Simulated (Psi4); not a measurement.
Single-point calculation of SiPH5O2

SiPH5O2, computed with B3LYP/aug-cc-pVDZ, RKS (Psi4 1.11).

The geometry comes from this level: PBE0-D4/def2-TZVP.

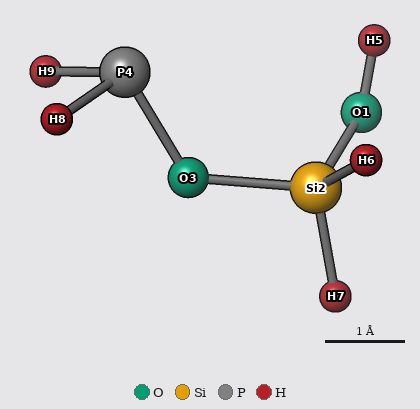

*The input geometry (ball-and-stick view, seen at a tilt; atoms are numbered from 1 in the order of the input).*

### The input (h5o2psi.py)
```python
import psi4

psi4.set_memory('1600 MB')
psi4.set_num_threads(1)
psi4.core.set_output_file('run.log', False)

geom = psi4.geometry("""
0 1
O     -0.307900     1.144300    -1.642900
Si     0.817700     0.562000    -0.606400
O      0.302400    -0.778100     0.201800
P     -0.942200    -0.834900     1.277600
H     -0.998700     1.706900    -1.290600
H      1.170600     1.605300     0.391300
H      1.964500     0.123500    -1.421100
H     -0.305900    -1.590900     2.302600
H     -1.612000    -1.984300     0.770600
symmetry c1
""")

psi4.set_options(dict(basis='aug-cc-pVDZ', reference='rks', scf_type='df', guess='huckel'))

e = psi4.energy('b3lyp', molecule=geom)
print('E =', round(e, 9))
for k, v in sorted(psi4.core.scalar_variables().items()):
    print(f'{k:45s} {v:18.10f}')
```

Launched with:
```bash
python h5o2psi.py
```

### The program's output
```
=> Loading Basis Set <=

    Name: AUG-CC-PVDZ
    Role: ORBITAL
    Keyword: BASIS

         ---------------------------------------------------------
                                   SCF
                              RKS Reference
                        1 Threads,   1525 MiB Core
         ---------------------------------------------------------

  ==> Geometry <==

    Molecular point group: c1
    Full point group: C1

    Geometry (in Angstrom), charge = 0, multiplicity = 1:

       Center              X                  Y                   Z               Mass
    ------------   -----------------  -----------------  -----------------  -----------------
         O           -0.243568566795     1.190353672458    -1.646184960174    15.994914619570
         SI           0.882031433205     0.608053672458    -0.609684960174    27.976926534650
         O            0.366731433205    -0.732046327542     0.198515039826    15.994914619570
         P           -0.877868566795    -0.788846327542     1.274315039826    30.973761998420
         H           -0.934368566795     1.752953672458    -1.293884960174     1.007825032230
         H            1.234931433205     1.651353672458     0.388015039826     1.007825032230
         H            2.028831433205     0.169553672458    -1.424384960174     1.007825032230
         H           -0.241568566795    -1.544846327542     2.299315039826     1.007825032230
         H           -1.547668566795    -1.938246327542     0.767315039826     1.007825032230

  Running in c1 symmetry.

  Rotational constants: A =      0.37122  B =      0.08085  C =      0.07130 [cm^-1]
  Rotational constants: A =  11128.77013  B =   2423.90214  C =   2137.53081 [MHz]
  Nuclear repulsion =  233.152845558399036

  Charge       = 0
  Multiplicity = 1
  Electrons    = 50
  Nalpha       = 25
  Nbeta        = 25

  ==> Algorithm <==

  SCF Algorithm Type is DF.
  DIIS enabled.
  MOM disabled.
  Fractional occupation disabled.
  Guess Type is HUCKEL.
  Energy threshold   = 1.00e-06
  Density threshold  = 1.00e-06
  Integral threshold = 1.00e-12

  ==> Primary Basis <==

  Basis Set: AUG-CC-PVDZ
    Blend: AUG-CC-PVDZ
    Number of shells: 65
    Number of basis functions: 145
    Number of Cartesian functions: 153
    Spherical Harmonics?: true
    Max angular momentum: 2

  ==> DFT Potential <==

   => LibXC <=

    Version 7.1.2

   => Composite Functional: B3LYP <=

    B3LYP Hyb-GGA Exchange-Correlation Functional

    Deriv               =              1
    GGA                 =           TRUE
    Meta                =          FALSE

    Exchange Hybrid     =           TRUE
    MP2 Hybrid          =          FALSE

   => Exchange Functionals <=

    0.0800   Slater exchange
    0.7200         Becke 88

   => Exact (HF) Exchange <=

    0.2000               HF

   => Correlation Functionals <=

    0.1900   Vosko, Wilk & Nusair (VWN5_RPA)
    0.8100   Lee, Yang & Parr

   => LibXC Density Thresholds  <==

    XC_HYB_GGA_XC_B3LYP:  1.00E-15

   => Molecular Quadrature <=

    Radial Scheme          =       TREUTLER
    Pruning Scheme         =           NONE
    Nuclear Scheme         =       TREUTLER

    Blocking Scheme        =         OCTREE
    BS radius alpha        =              1
    Pruning alpha          =              1
    Radial Points          =             75
    Spherical Points       =            302
    Total Points           =         196348
    Total Blocks           =           1522
    Max Points             =            256
    Max Functions          =            145
    Weights Tolerance      =       1.00E-15

   => Loading Basis Set <=

    Name: (AUG-CC-PVDZ AUX)
    Role: JKFIT
    Keyword: DF_BASIS_SCF

  ==> Integral Setup <==

  DFHelper Memory: AOs need 0.098 GiB; user supplied 0.376 GiB.
  SCF_SUBTYPE=INCORE selected. In-core MEM_DF algorithm will be used.
  Using in-core AOs.

  ==> MemDFJK: Density-Fitted J/K Matrices <==

    J tasked:                   Yes
    K tasked:                   Yes
    wK tasked:                   No
    Memory [MiB]:               385
    Algorithm:                 Core
    Schwarz Cutoff:           1E-12
    Mask sparsity (%):       0.3615
    Fitting Condition:        1E-10

   => Auxiliary Basis Set <=

  Basis Set: (AUG-CC-PVDZ AUX)
    Blend: AUG-CC-PVDZ-JKFIT
    Number of shells: 196
    Number of basis functions: 588
    Number of Cartesian functions: 677
    Spherical Harmonics?: true
    Max angular momentum: 3

  Cached 100.0% of DFT collocation blocks in 0.741 [GiB].

  Minimum eigenvalue in the overlap matrix is 3.4412330384E-04.
  Reciprocal condition number of the overlap matrix is 3.5616249672E-05.
    Using symmetric orthogonalization.

  ==> Pre-Iterations <==

   -------------------------------------------------------
    Irrep   Nso     Nmo     Nalpha   Nbeta   Ndocc  Nsocc
   -------------------------------------------------------
     A        145     145      25      25      25       0
   -------------------------------------------------------
    Total     145     145      25      25      25       0
   -------------------------------------------------------

  ==> Iterations <==

                           Total Energy        Delta E     RMS |[F,P]|

   @DF-RKS iter   1:  -783.30616121450282   -7.83306e+02   1.20631e-02 ADIIS/DIIS
   @DF-RKS iter   2:  -784.14402866755051   -8.37867e-01   5.45725e-03 ADIIS/DIIS
   @DF-RKS iter   3:  -784.22842317105653   -8.43945e-02   5.03100e-03 ADIIS/DIIS
   @DF-RKS iter   4:  -784.42054585024789   -1.92123e-01   8.72426e-04 ADIIS/DIIS
   @DF-RKS iter   5:  -784.42705406617313   -6.50822e-03   2.79866e-04 ADIIS/DIIS
   @DF-RKS iter   6:  -784.42767092290819   -6.16857e-04   1.24267e-04 ADIIS/DIIS
   @DF-RKS iter   7:  -784.42778735090974   -1.16428e-04   2.14584e-05 DIIS
   @DF-RKS iter   8:  -784.42779303384191   -5.68293e-06   3.31271e-06 DIIS
   @DF-RKS iter   9:  -784.42779317147222   -1.37630e-07   4.86062e-07 DIIS
  Energy and wave function converged.

  ==> Post-Iterations <==

   Electrons on quadrature grid:
      Ntotal   =   49.9999845181 ; deviation = -1.548e-05

    Orbital Energies [Eh]
    ---------------------

    Doubly Occupied:

       1A    -77.136967     2A    -66.198735     3A    -19.162371
       4A    -19.162052     5A     -6.600061     6A     -5.337107
       7A     -4.764465     8A     -4.760776     9A     -4.756841
      10A     -3.697619    11A     -3.695965    12A     -3.694207
      13A     -1.036888    14A     -1.017308    15A     -0.659312
      16A     -0.573576    17A     -0.496574    18A     -0.456743
      19A     -0.439000    20A     -0.416118    21A     -0.385035
      22A     -0.356221    23A     -0.335957    24A     -0.317687
      25A     -0.261685

    Virtual:

      26A     -0.028403    27A     -0.017623    28A     -0.005413
      29A      0.009661    30A      0.010748    31A      0.022974
      32A      0.035030    33A      0.037325    34A      0.050837
      35A      0.055915    36A      0.066874    37A      0.081779
      38A      0.088070    39A      0.093307    40A      0.105796
      41A      0.108082    42A      0.115426    43A      0.120227
      44A      0.124095    45A      0.128375    46A      0.151457
      47A      0.155907    48A      0.161552    49A      0.184563
      50A      0.198075    51A      0.198846    52A      0.222847
      53A      0.229430    54A      0.239858    55A      0.257880
      56A      0.265600    57A      0.280096    58A      0.282734
      59A      0.300077    60A      0.304092    61A      0.319738
      62A      0.336338    63A      0.347792    64A      0.360047
      65A      0.374230    66A      0.382846    67A      0.387073
      68A      0.400185    69A      0.413823    70A      0.432118
      71A      0.438291    72A      0.445360    73A      0.452027
      74A      0.467777    75A      0.477404    76A      0.501991
      77A      0.516244    78A      0.523995    79A      0.547490
      80A      0.578518    81A      0.587386    82A      0.604849
      83A      0.620659    84A      0.657932    85A      0.679170
      86A      0.700117    87A      0.712022    88A      0.746624
      89A      0.762454    90A      0.778794    91A      0.795157
      92A      0.809006    93A      0.833271    94A      0.839497
      95A      0.858179    96A      0.886642    97A      0.899885
      98A      0.915564    99A      0.942659   100A      1.005935
     101A      1.012794   102A      1.025329   103A      1.049608
     104A      1.083991   105A      1.102407   106A      1.168168
     107A      1.184879   108A      1.208902   109A      1.263109
     110A      1.311602   111A      1.354712   112A      1.371277
     113A      1.382293   114A      1.422345   115A      1.478396
     116A      1.516292   117A      1.575175   118A      1.688198
     119A      1.696477   120A      1.726000   121A      1.760225
     122A      1.803685   123A      1.848820   124A      1.867275
     125A      1.921187   126A      1.989788   127A      2.063748
     128A      2.066787   129A      2.083520   130A      2.122668
     131A      2.171124   132A      2.261392   133A      2.478497
     134A      2.595126   135A      2.696520   136A      3.263869
     137A      3.274690   138A      3.306628   139A      3.313707
     140A      3.345461   141A      3.363418   142A      3.401094
     143A      3.466347   144A      3.476692   145A      3.823015

    Final Occupation by Irrep:
              A
    DOCC [    25 ]
    NA   [    25 ]
    NB   [    25 ]

  @DF-RKS Final Energy:  -784.42779317147222

   => Energetics <=

    Nuclear Repulsion Energy =            233.1528455583990365
    One-Electron Energy =               -1547.2472778367614410
    Two-Electron Energy =                 580.7667365722817294
    DFT Exchange-Correlation Energy =     -51.1000974653915776
    Empirical Dispersion Energy =           0.0000000000000000
    VV10 Nonlocal Energy =                  0.0000000000000000
    Total Energy =                       -784.4277931714722172

Computation Completed

Properties will be evaluated at   0.000000,   0.000000,   0.000000 [a0]

Properties computed using the SCF density matrix

 Multipole Moments:

 ------------------------------------------------------------------------------------
     Multipole            Electronic (a.u.)      Nuclear  (a.u.)        Total (a.u.)
 ------------------------------------------------------------------------------------

 L = 1.  Multiply by 2.5417464519 to convert [e a0] to [Debye]
 Dipole X            :         -1.5542467            1.3339041           -0.2203426
 Dipole Y            :         -0.6284355            0.8263463            0.1979108
 Dipole Z            :          0.8527220           -0.5023799            0.3503421
 Magnitude           :                                                    0.4587583

 ------------------------------------------------------------------------------------

	total time  =          7 seconds =       0.12 minutes
```

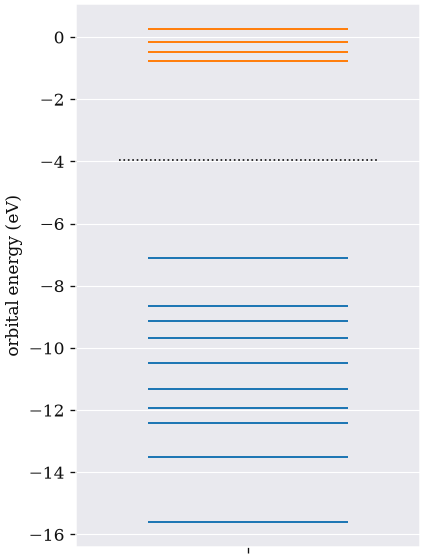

*Orbital energies near the frontier; the dotted line parts filled from empty levels, and levels within 0.02 eV of each other stand side by side.*

Highest filled −7.12 eV, lowest empty −0.77 eV, 6.35 eV apart.

### Key numbers

```tsv
quantity	value
outcome	converged
total energy	−784.427793 hartree
basis functions	145
HOMO	−7.12 eV
LUMO	−0.77 eV
dipole moment	1.17 D
hardware	1 thread of Intel Xeon (Granite Rapids), 16 GiB of memory available, shared host
wall time	8.4 s
peak memory	1.1 GiB
```
